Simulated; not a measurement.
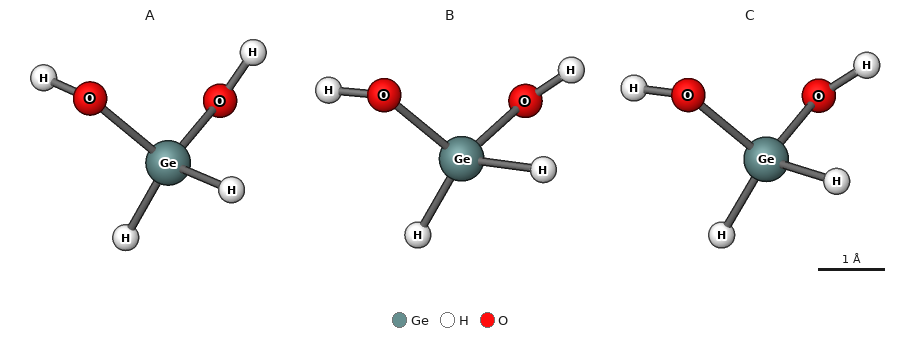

3 geometries from one relaxation of GeH$_{4}$O$_{2}$, in shuffled order. A ball-and-stick model, seen at a tilt.

The run was meant to prepare an end point of a later path (reaction) calculation, from a guessed geometry; whether the relaxed structure still is that end point isn't judged here.

The calculation used RKS BHLYP-D4/def2-SVP. Settings: no spin polarisation; force threshold 0.03 eV/Å; at most 50 steps.

Put them in the order of the run, from the start to the converged end.

B, C, A. They are steps 0, 2, 6, at +41.3 kJ/mol, +5.62 kJ/mol relative to the last. Over 5 accepted moves (6 points after the start) the energy falls by 41.3 kJ/mol. Largest force component: 1.4 eV/Å at the start, 0.015 eV/Å at the end. The line search rejected the trial step at point 5 of the run, counted from 0. The atom that moves furthest after the best rigid fit is an H atom (0.47 Å). Largest moves by element: H 0.47 Å, Ge 0.13 Å, O 0.11 Å. Near-neighbour distances that change, for instance: Ge–O 1.753 → 1.764 Å, Ge–H 1.520 → 1.524 Å. Among the angles between lasting bonds that change: H–Ge–O 87.6° → 111.7°, H–Ge–H 122.3° → 115.5°, H–Ge–O 110.5° → 104.1°.

Cost: the BHLYP-D4/def2-SVP relaxation behind this (7 atoms in its input) needed 22 s on one thread of AMD EPYC 7R43 (Zen 3), with a peak memory of 0.17 GiB. The command was `dft run input.yaml --threads 1 --pin off --max-ram 2048MiB --backend cpu --events-out ev --progress --plain --runs-dir out`. The host was shared, and the program was a development build.
